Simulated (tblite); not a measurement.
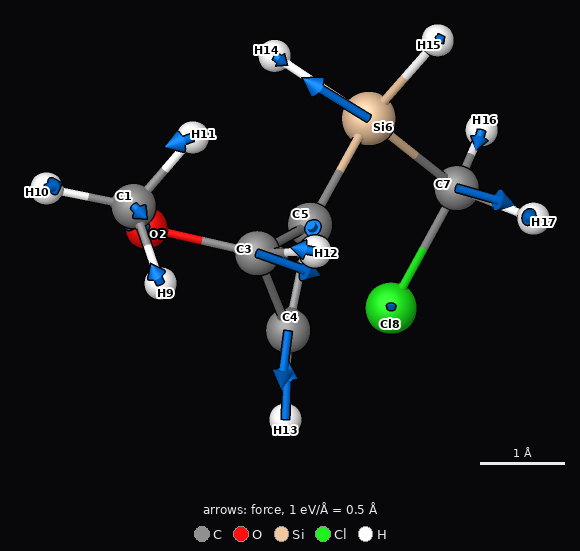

Starting geometry of C$_{5}$H$_{9}$ClOSi with the computed forces as blue arrows. Style: ball-and-stick. Shown from a free direction.

Theory: GFN2-xTB geometry optimisation, gas phase (tblite). 

Is this structure relaxed? If not, where do the atoms go?

Answer. It isn't relaxed: the largest force vector, on Si6, is 2.06 eV/Å. The final displacements have little in common with the starting forces (cosine between the two patterns 0.06). Over 175 geometry steps the energy falls by 44.5 kJ/mol. The atom that moves furthest after the best rigid fit is H9 (1.60 Å). Largest moves by element: H 1.60 Å, O 0.76 Å, C 0.65 Å, Cl 0.63 Å, Si 0.45 Å. Among the contacts that change: Si6–C7 1.844 → 1.912 Å, C4–H13 1.112 → 1.062 Å, Si6–H14 1.491 → 1.463 Å, O2–C3 1.378 → 1.399 Å. Among the angles between lasting bonds that change: O2–C3–H12 119.1° → 112.7°, C4–C3–H12 115.3° → 121.4°, C1–O2–C3 107.2° → 113.0°. Among other motions, torsion angles change about O2–C3 by about 70°. Cost: 2.4 s on 1 thread of Arm Neoverse N1 (shared host).
